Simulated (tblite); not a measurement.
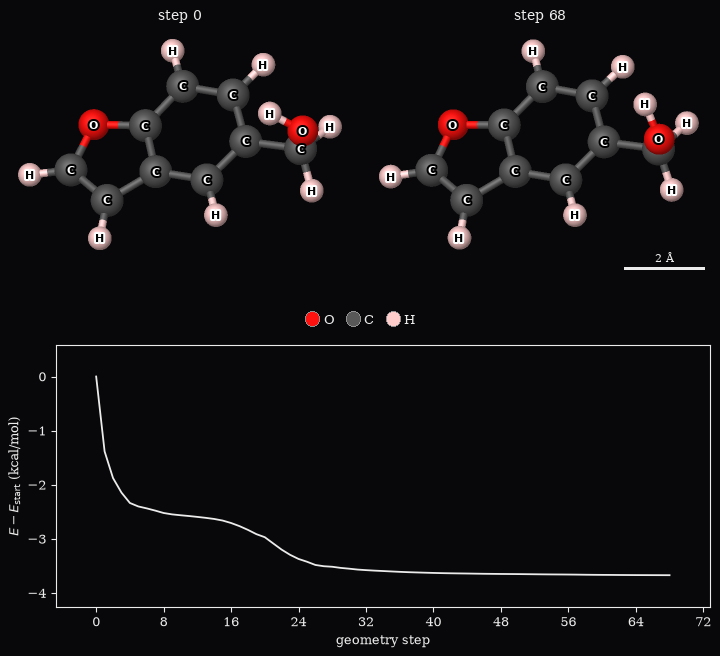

First and last geometry of a relaxation of C₉H₈O₂, with the history of the run. The picture is a ball-and-stick view, seen at a tilt.

Level of theory: tblite 0.8.0, GFN2-xTB geometry optimisation, gas phase. 

**What do the curves and the structures tell?**

It converged. The atom that moves furthest after the best rigid fit is an H atom (0.45 Å). By element the largest moves are H 0.45 Å, O 0.24 Å, C 0.05 Å. Some distances before and after: C–C 1.384 → 1.353 Å, C–C 1.384 → 1.410 Å, C–C 1.402 → 1.382 Å, C–H 1.097 → 1.080 Å. Among the angles between lasting bonds that change: O–C–H 109.2° → 105.1°, C–C–O 125.3° → 127.8°, C–C–H 133.7° → 131.2°. Among other motions, torsion angles change about C–O by about 45°. After 68 geometry steps the energy has fallen by 3.67 kcal/mol.
